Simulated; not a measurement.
Run report: Li²⁺, atomic calculation

The Li²⁺ ion in the configuration 1s1. The speed of light is set to 274.072 atomic units. Computed at this level: Dirac Kohn-Sham, PBE, spin-unpolarised, spherical densities, point nucleus (the in-house radial solver).

### Input file
```
Z 3
configuration 1s1
relativity Dirac
functional pbe,pbe
spin unpolarised
j_filling average
nucleus point
c 274.072
```

Energies in input and log are in hartree, lengths in bohr.

### The program's output
```
1s1/2   1   1.0000          -3.63499341
Etot -4.344180702925446
Ekin 4.328903003300435
Encl -8.82595058033288
Eh 0.9133196964434147
Exc -0.7604528223364153
err 1.3046616746989919e-10
it 13
```

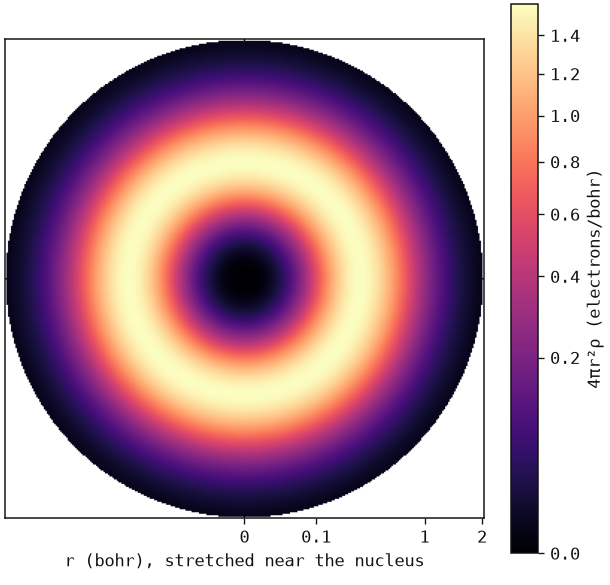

The radial density 4πr²ρ as a disc about the nucleus, with the radius drawn as r to the power 0.4. There is one bright ring, at r = 0.337 bohr.

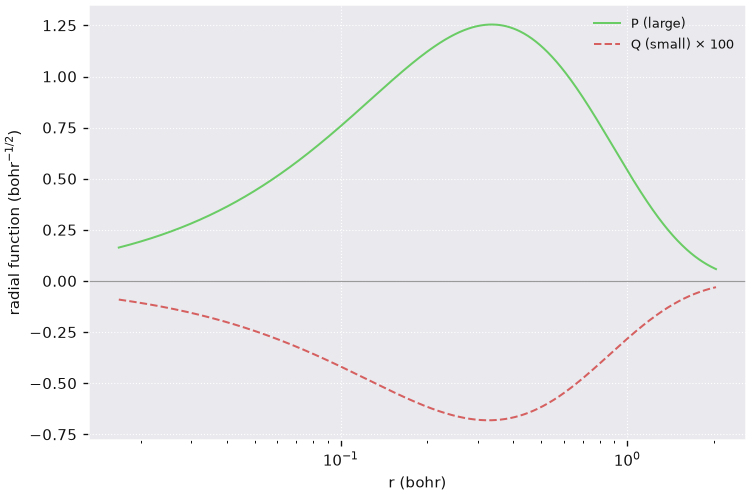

The large and small radial components of the 1s1/2 spinor. The spinor has κ = −1: the large component has l = 0 and 0 radial nodes, the small one has l = 1. The small component carries 0.0029 % of the norm; ⟨r⟩ = 0.515 bohr and the eigenvalue is −98.9 eV.

### Results in brief

| quantity | value |
| --- | --- |
| outcome | converged |
| total energy | −4.344181 hartree |
| kinetic energy | 4.328903 hartree |
| electron–nucleus energy | −8.825951 hartree |
| Hartree energy | 0.913320 hartree |
| exchange–correlation energy | −0.760453 hartree |
| radius at density 0.001 e/bohr³ | 1.56 bohr |
| SCF iterations | 13 |
| hardware | 1 CPU thread, shared host |

### Remarks

The speed of light is 2 times its true value, so the relativistic shifts and splittings are not those of the real element.

The run behind this took 0.03 s on one thread (processor not recorded).
